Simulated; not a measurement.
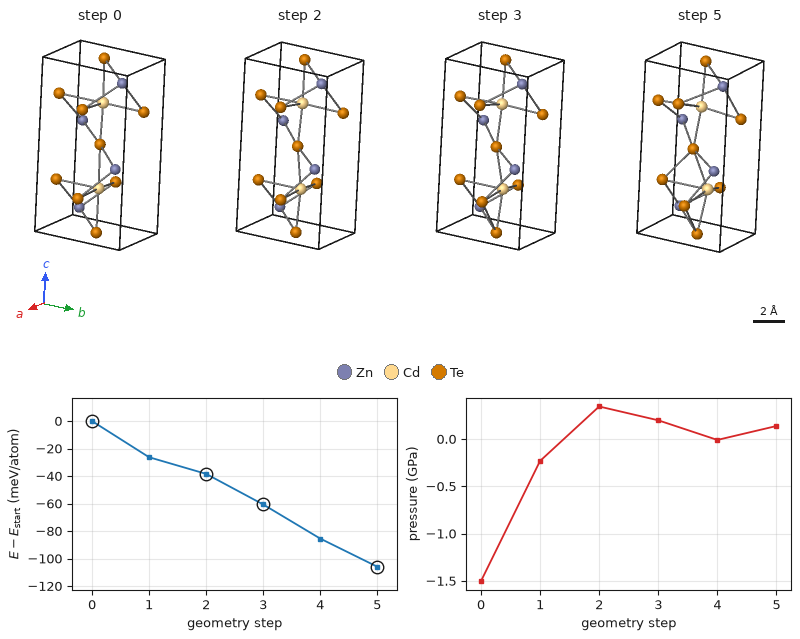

Frames of a relaxation of crystalline Zn2CdTe3 (a generated structure, set up in P1) (coarse preliminary run), marked on the history of the run. The picture is a ball-and-stick view of the cell of the calculation, seen slightly off an axis.

The calculation used an electronic-structure code, DFT PBE, scalar-relativistic, plane waves, PAW. (plane-wave cutoff 420 eV; k-point mesh 4 × 4 × 2; occupations gaussian; smearing width 0.2 eV; no spin polarisation; cell and atoms relaxed; force threshold 0.025 eV/Å; at most 60 steps)

**Describe the path.**

The run was cut off at its time limit before the relaxation converged, so the last structure is only a point on the way. The largest move relative to the cell is that of a Te atom, 0.81 Å along [3 −1 2]. Largest moves by element: Te 0.81 Å, Cd 0.66 Å, Zn 0.15 Å. Cell: a 5.962 → 5.775 Å (−3.1 %), b 5.935 → 5.837 Å (−1.7 %), c 11.619 → 11.483 Å (−1.2 %), α 98.1° → 98.4°, β 96.3° → 99.2°, γ 97.6° → 95.7°. Volume −6.3 %. Among the contacts that change: Te–Te 3.993 → 2.938 Å, Te–Te 3.858 → 3.019 Å, Te–Te 3.892 → 3.187 Å, Te–Te 3.855 → 3.540 Å. Bond angles that change, for instance: Te–Cd–Te 177.5° → 145.2°, Cd–Te–Cd 176.9° → 149.3°, Zn–Te–Zn 177.0° → 149.9°. The space group stays P1 (No. 1). The energy falls by 106 meV per atom in 5 geometry steps. Largest force component: 0.92 eV/Å at the start, 0.46 eV/Å at the end. Pressure: −1.50 GPa at the start and 0.14 GPa at the end. Cost: 6.9 min on 1 thread of Intel(R) Xeon(R) Platinum 8488C (Sapphire Rapids), on a shared host, peak memory 1 GiB. From step 0 to 2: a Te atom moves most (0.36 Å), volume −6.9 %, energy −38.4 meV per atom. From step 2 to 3: a Te atom moves most (0.19 Å), volume +0.1 %, energy −22.2 meV per atom. From step 3 to 5: a Cd atom moves most (0.34 Å), volume +0.6 %, energy −45.3 meV per atom.

| step | E − E(0), meV/atom | largest force component, eV/Å | pressure, GPa | volume, Å³/atom |
| --- | --- | --- | --- | --- |
| 0 | 0.00 | 0.9158 | -1.50 | 33.337 |
| 1 | -26.29 | 0.2548 | -0.23 | 31.636 |
| 2 | -38.39 | 0.3729 | 0.34 | 31.042 |
| 3 | -60.60 | 0.4700 | 0.20 | 31.081 |
| 4 | -85.40 | 0.4282 | -0.01 | 31.282 |
| 5 | -105.86 | 0.4592 | 0.14 | 31.253 |
